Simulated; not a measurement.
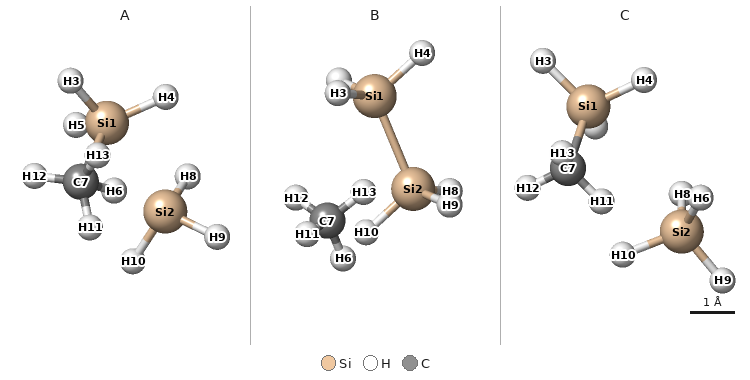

Three geometries of CH10Si2: a saddle point and the two minima that it joins, in shuffled order. The picture is a ball-and-stick view, seen from a free direction. Sticks join atoms that are closer than about 1.2 times the sum of their covalent radii (a little more with hydrogen).

Stationary points at PBE0-D4/def2-TZVP, single-point energies with CCSD(T)/CBS, PBE-D4, BHLYP-D4, SPW92 (LDA), wB97M-V, RPA@PBE (def2-TZVPP where no basis is named). The energies are electronic, without zero-point or thermal terms, and both ends are the minima reached downhill from the saddle, with any fragments still in contact. CCSD(T)/CBS stands for a frozen-core estimate: MP2 correlation extrapolated from def2-TZVPP and def2-QZVPP, CCSD(T) minus MP2 from the smaller set.

Q: Which frame is the transition state, what reaction does it lead through, and what barrier is to be expected?

A: Frame A is the saddle point. Counted by bonded pieces, B holds CH₄ + Si₂H₆ and C holds CH₆Si + SiH₄. From B over the saddle to C, bonds form: Si1–C7 (4.34 → 2.18 → 1.87 Å), Si2–H6 (3.60 → 2.05 → 1.49 Å). Bonds break: Si1–Si2 (2.34 → 2.69 → 4.05 Å), H6–C7 (1.09 → 1.34 → 3.60 Å). The saddle has one imaginary mode, 1386i cm⁻¹. With CCSD(T)/CBS the barrier is 83.9 kcal/mol from B and 82.1 kcal/mol from C, and C lies 1.8 kcal/mol above B.

```csv
level,barrier from B (kcal/mol),barrier from C (kcal/mol),C less B (kcal/mol)
CCSD(T)/CBS,83.9,82.1,1.8
PBE-D4,73.1,68.5,4.6
BHLYP-D4,88.5,87.1,1.4
SPW92 (LDA),65.7,62.3,3.4
wB97M-V,82.4,81.8,0.6
RPA@PBE,84.3,83.1,1.2
```

Against CCSD(T)/CBS, RPA@PBE comes closest on the barrier from B (+0.4 kcal/mol) and SPW92 (LDA) misses most (−18.2 kcal/mol).

Limits of the set-up: the start holds two separate molecules, 2.9 Å apart at their closest, whose relative position is a soft coordinate.

Cost: 18 of the runs behind this (inputs of 13 atoms) needed 1.1 s to 2.2 min of wall time each (median 3.1 s), on 4 threads of AMD EPYC 7R43. For example: PBE-D4/def2-TZVPP (3 runs), 1.7 to 1.9 s each; BHLYP-D4/def2-TZVPP (3 runs), 2 to 2.4 s each; wB97M-V/def2-TZVPP (3 runs), 6.5 to 7 s each; PBE0-D4/def2-TZVP vibrational analysis (3 runs), 1.7 to 2.2 min each. Launch command: `dft run in.yaml --threads 4 --pin off --events-out ev --progress --plain --max-ram 9574MiB`. This isn't a like-for-like benchmark. The hosts were shared, and the program was a development build.
